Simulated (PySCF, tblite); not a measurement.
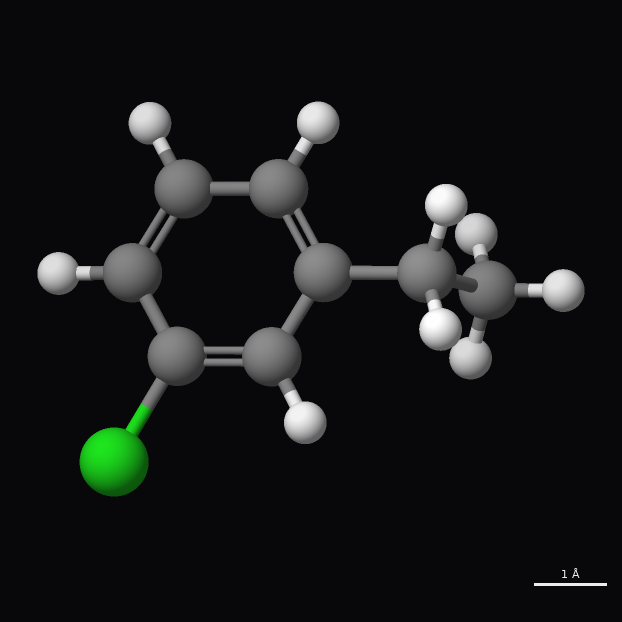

Double and triple bonds are drawn as two and three sticks. Colours: carbon grey, chlorine green, hydrogen white.

Computed geometry: GFN2-xTB optimisation. A GFN2-xTB frequency run at this geometry shows a minimum.

Describe the molecule.

The molecule is C₈H₉Cl. As SMILES it reads `CCc1cccc(Cl)c1`. Independent rings (smallest set): 1 of 6 members, 1 of them aromatic. Among its groups: C–Cl bond. This geometry has C1 symmetry. Coordination: 2 C tetrahedral; 6 C trigonal planar.

The parts below concern this one geometry. Atoms keep their numbers from picture to picture.

Geometry

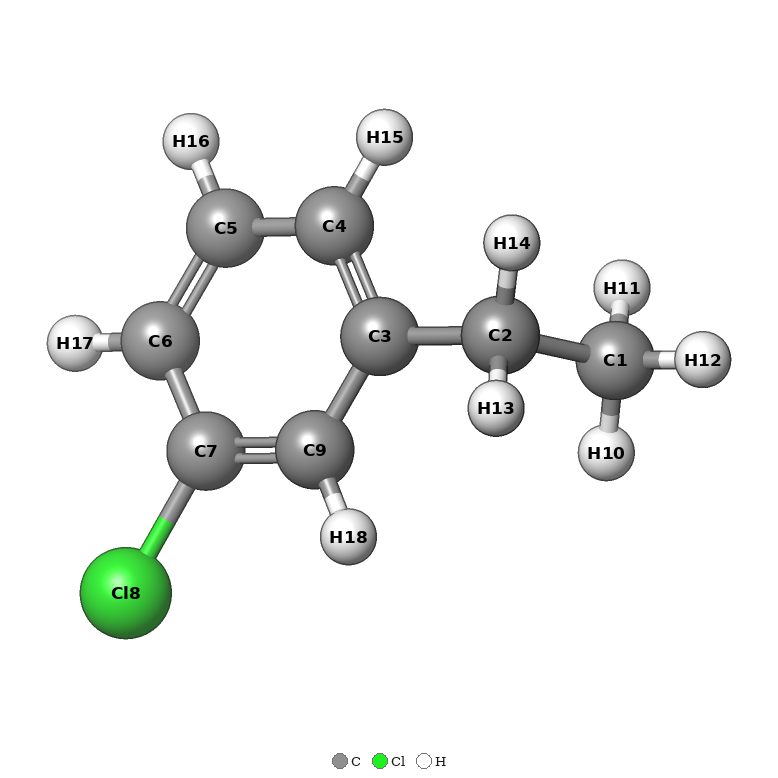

A GFN2-xTB frequency run at this geometry shows a minimum.

Give the bond lengths. Leave out bonds to hydrogen.

| bond | length (Å) | order |
| --- | --- | --- |
| C1–C2 | 1.530 | single |
| C2–C3 | 1.502 | single |
| C3–C4 | 1.389 | aromatic |
| C3–C9 | 1.389 | aromatic |
| C4–C5 | 1.383 | aromatic |
| C5–C6 | 1.384 | aromatic |
| C6–C7 | 1.385 | aromatic |
| C7–Cl8 | 1.732 | single |
| C7–C9 | 1.384 | aromatic |

Electronic properties

A GFN2-xTB frequency run at this geometry shows a minimum. Level of theory: PBE0/pcSseg-1, gas phase (PySCF 2.14.0).

Predict the main results.

- dipole moment: 2.09 D
- HOMO energy (Kohn–Sham orbital): −7.07 eV
- LUMO energy (Kohn–Sham orbital): −0.45 eV
- HOMO–LUMO gap: 6.62 eV

Ring current

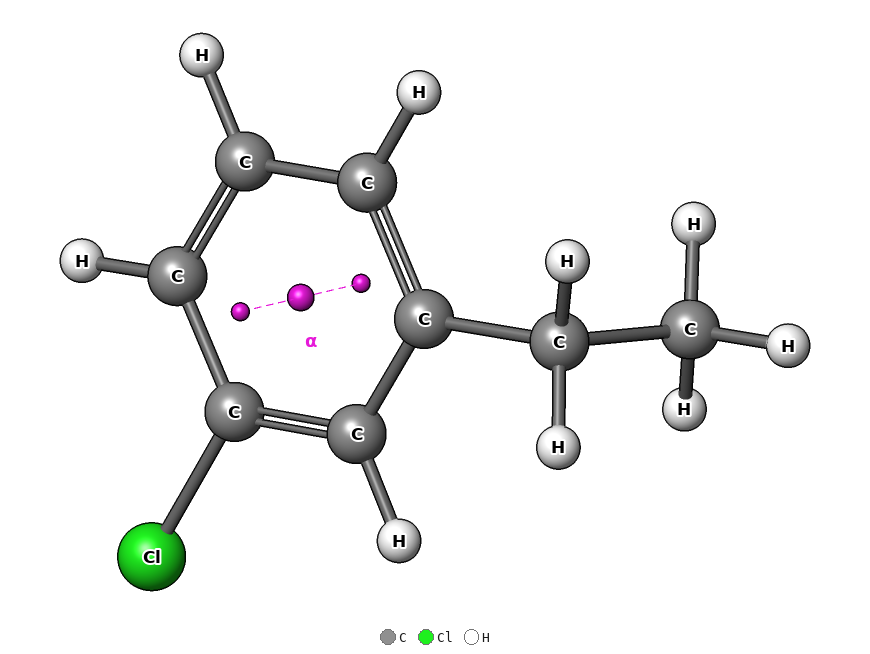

The small points mark where nucleus-independent chemical shifts (NICS) were computed: at the centre of each lettered ring and 1 Å above and below it. A GFN2-xTB frequency run at this geometry shows a minimum. Level of theory: GIAO PBE0/pcSseg-1 NMR shielding, non-relativistic, gas phase (PySCF 2.14.0).

Give NICS(0), NICS(1) and the out-of-plane component NICS(1)zz for each ring (means of the two sides).

```csv
ring,members,NICS(0),NICS(1),NICS(1)zz
α,C6,−9.2,−11.0,−26.9
```

Values in ppm.

What do the values say about the ring currents?

Answer. Ring α: diatropic, as in an aromatic ring. NICS is one index among several.

NMR shielding

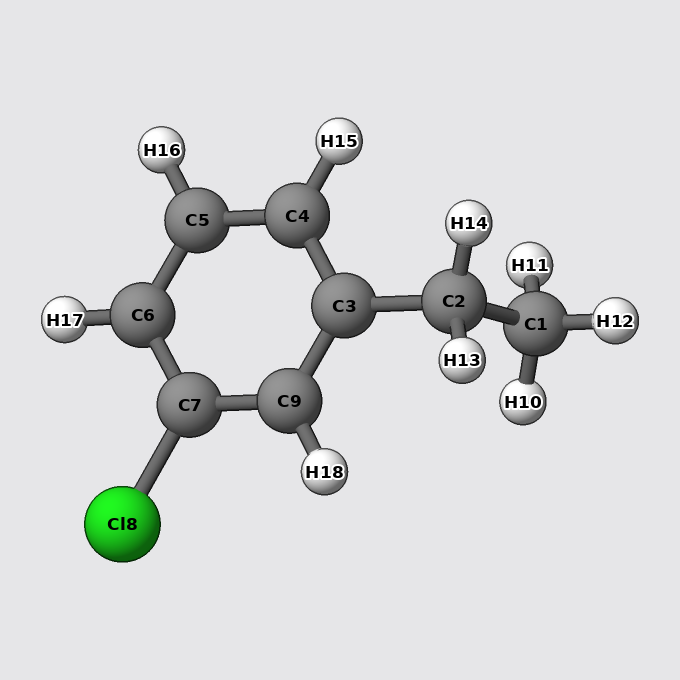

A GFN2-xTB frequency run at this geometry shows a minimum. Method: GIAO PBE0/pcSseg-1 NMR shielding, non-relativistic, gas phase (PySCF 2.14.0). Principal shieldings σ11 ≤ σ22 ≤ σ33, span Ω = σ33 − σ11, skew κ = 3(σiso − σ22)/Ω.

Give the shielding tensors of the C atoms.

```csv
atom,σ11,σ22,σ33,σiso,Ω,κ
C1,153.5,154.3,186.0,164.6,32.5,0.95
C2,136.8,146.5,172.6,152.0,35.8,0.46
C3,−59.4,−11.1,171.0,33.5,230.4,0.58
C4,−46.8,46.9,167.5,55.9,214.3,0.13
C5,−56.8,38.0,173.4,51.5,230.2,0.18
C6,−41.6,47.2,159.8,55.1,201.4,0.12
C7,−57.7,56.1,124.0,40.8,181.6,−0.25
C9,−40.2,51.8,146.6,52.7,186.8,0.01
```

Shieldings and span in ppm.

One of the runs behind this, the PBE0/pcSseg-1 NMR shielding run (18 atoms in its input), took 31 s of wall time on one thread (processor not recorded).
